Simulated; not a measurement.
# [NO2]+ (SMILES O=[N+]=O) at BLYP/STO-3G

What is the vertical singlet–triplet gap of [NO2]+ at BLYP/STO-3G? 

The calculation is run with an electronic-structure code.

9 further runs of the same task are left out: 8 that didn't finish, 1 set aside as unsound or not needed.

### 1 The structure to begin with

[NO2]+ has 3 atoms, charge +1, and is taken as a singlet. SMILES: `O=[N+]=O`. The coordinates come from a GFN2-xTB relaxation.

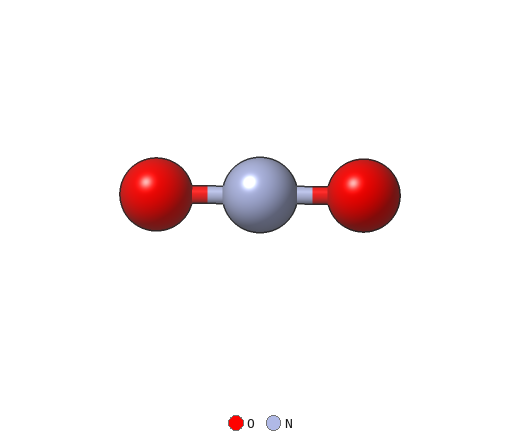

The structure, seen from a chosen angle (oxygen red, nitrogen light blue).

### 2 A single-point energy at BLYP/STO-3G

The input, input.yaml:

```yaml
basis:
  gaussian:
    orbitals: STO-3G
crystal:
  periodic: [false, false, false]
  atoms:
    - symbol: O
      position_ang: [-0.563200, 0.911190, -0.206000]
    - symbol: "N"
      position_ang: [-0.000010, -0.000010, -0.000000]
    - symbol: O
      position_ang: [0.563210, -0.911180, 0.206000]
total_charge: 1
hamiltonian:
  xc: {name: BLYP}
accuracy: high
```

The run is started by

```bash
$ dft run input.yaml --threads 1 --pin off --max-ram 2610MiB --events-out events.jsonl --progress --plain --runs-dir runs
```

What it wrote:

```text
Warning: RAYON_NUM_THREADS=1 ignored (pool sized by the plan → 1); use --threads N
Functional definition: BLYP
  name "BLYP"
  parameter beta = 0.0042
  parameter a = 0.04918
  parameter b = 0.132
  parameter c = 0.2533
  parameter d = 0.349
  exchange = b88_x(beta = beta)
  correlation = lyp_c(a = a, b = b, c = c, d = d)
251 factors; integrals over basis functions are off by at most 3.3e-8 eV
mean field evaluation 1: about -5489.8882 eV, gradient 3.0e1 eV
mean field evaluation 2: about -5486.1317 eV, gradient 4.9e1 eV
mean field evaluation 4: about -5491.9623 eV, gradient 1.0e-1 eV
mean field evaluation 8: about -5491.9160 eV, gradient 4.3e-4 eV
mean field evaluation 16: about -5491.9160 eV, gradient 6.1e-9 eV
mean field -5491.91604777 eV, -201.8241922011 hartree, gradient 6.1e-9 eV, S^2 0.000000; 0 other end points of the search recorded, 0 dependent functions left out
reference -5491.91606811 eV, -201.8241929488 hartree; 11, 11 occupied and 4, 4 virtual orbitals, 251 factors
Total energy: -5491.91606811 eV, -201.8241929488 hartree
```

It took 0.5 s on 1 thread of Arm Neoverse V2, shared host.

### 3 The triplet at the same level

The input, in.yaml:

```yaml
crystal:
  periodic: [false, false, false]
  atoms:
    - symbol: O
      position_ang: [-0.563200, 0.911190, -0.206000]
    - symbol: "N"
      position_ang: [-0.000010, -0.000010, -0.000000]
    - symbol: O
      position_ang: [0.563210, -0.911180, 0.206000]
basis:
  gaussian:
    orbitals: STO-3G
total_charge: 1
magnetization:
  spin_polarized: true
  initial_magnetization: 2
hamiltonian:
  xc: {name: BLYP}
accuracy: high
```

The run is started by

```bash
$ dft run in.yaml --threads 1 --pin off --max-ram 2610MiB --events-out events.jsonl --progress --plain --runs-dir runs
```

What it wrote:

```text
Warning: RAYON_NUM_THREADS=1 ignored (pool sized by the plan → 1); use --threads N
[... 9 set-up lines as earlier in the session ...]
251 factors; integrals over basis functions are off by at most 3.3e-8 eV
mean field evaluation 1: about -5484.4822 eV, gradient 8.4e0 eV
mean field evaluation 2: about -5483.9832 eV, gradient 1.3e1 eV
mean field evaluation 4: about -5484.8631 eV, gradient 2.1e0 eV
mean field evaluation 8: about -5484.8939 eV, gradient 1.6e0 eV
mean field evaluation 16: about -5485.6953 eV, gradient 2.2e-4 eV
mean field evaluation 32: about -5485.6953 eV, gradient 4.2e-5 eV
mean field evaluation 64: about -5485.6953 eV, gradient 5.4e-6 eV
mean field evaluation 96: about -5485.7207 eV, gradient 1.6e-2 eV
mean field evaluation 128: about -5485.6953 eV, gradient 4.4e-5 eV
mean field evaluation 160: about -5485.6953 eV, gradient 1.6e-5 eV
mean field evaluation 192: about -5485.6953 eV, gradient 2.6e-5 eV
mean field evaluation 224: about -5485.6953 eV, gradient 9.0e-4 eV
mean field -5485.69529178 eV, -201.5955836352 hartree, gradient 5.2e-10 eV, S^2 2.000660; 8 other end points of the search recorded, 0 dependent functions left out
reference -5485.69531206 eV, -201.5955843805 hartree; 12, 10 occupied and 3, 5 virtual orbitals, 251 factors
Total energy: -5485.69531206 eV, -201.5955843805 hartree
```

Wall time 51 s (1 thread of Arm Neoverse V2, shared host); peak memory 0.1 GiB.

### 4 Outcome

At BLYP/STO-3G:

```
                                        quantity          value
                           singlet: total energy  -201.82419 Eh
                           triplet: total energy  -201.59558 Eh
                                   triplet: ⟨S²⟩          2.001
vertical energy of the triplet above the singlet       6.221 eV
```

At this shape the triplet lies 6.22 eV (143 kcal/mol) above the singlet. In a minimal basis such a difference can be off by several eV, whatever the method.
